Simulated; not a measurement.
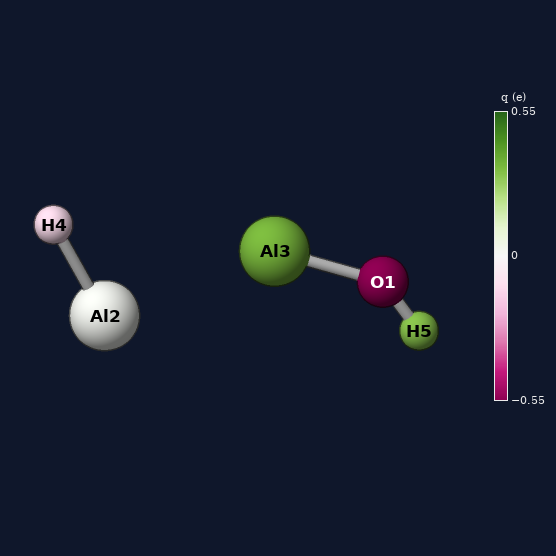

Atoms are coloured by their Mulliken charges. The computed structure is the end point of a PBE0-D4/def2-TZVP optimisation. No frequency run is at hand to confirm it as a minimum. Level of theory: RKS PBE0-D4/def2-TZVP.

List the Mulliken charges.

```tsv
atom	value (e)
O1	−0.55
Al2	0.01
Al3	0.34
H4	−0.12
H5	0.31
```

Mulliken values depend strongly on the basis set and can even reverse the polarity of a bond.

Time and hardware: the PBE0-D4/def2-TZVP run behind this (5 atoms in its input) needed 18 s on 2 threads of Intel Xeon 6975P-C. The host was shared with other jobs. The program was a development build.
